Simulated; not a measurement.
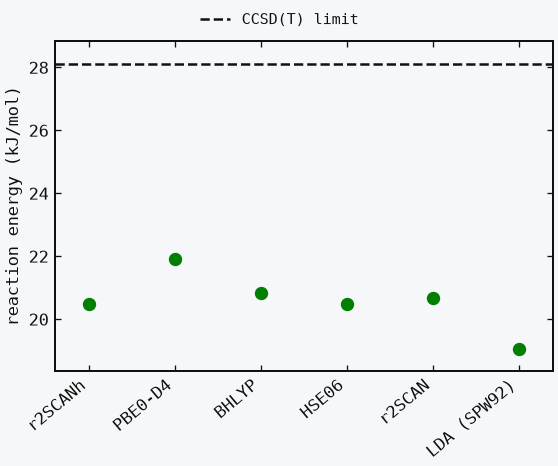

Electronic reaction energy of CH₄F₄MoO₂ (C[O][Mo]([OH])([F])([F])([F])[F]) + CH₄O (CO) → MoH₂O₂F₄ ([OH][Mo]([OH])([F])([F])([F])[F]) + C₂H₆O (COC) (SMILES in brackets) at several levels (functionals in def2-TZVPP unless a basis is named), isolated molecules at PBE0-D4 triple-zeta geometries, minima by their frequencies, no zero-point or thermal terms. The line is frozen-core CCSD(T) at the basis limit (MP2 extrapolated from triple and quadruple zeta, plus CCSD(T) less MP2 in a smaller set). No dispersion term is added to r2SCANh, BHLYP, HSE06 and r2SCAN. Core potentials past Kr.

What do zero-point energy and temperature add?

Answer. Zero-point change −1.5 kJ/mol; at 298.15 K and 1 bar the CCSD(T) limit plus thermal terms gives an enthalpy of reaction of 25.1 and a free energy of 30.7 kJ/mol (harmonic PBE0-D4 modes, ideal gas).

Which level comes closest to the line (CCSD(T) limit), and which misses most?

Answer. Closest PBE0-D4 (21.9 kJ/mol), against 28.1 kJ/mol; farthest LDA (SPW92) (19.1 kJ/mol).

Note: outer-core shells are correlated without core-valence functions, which makes the correlated values less sure.
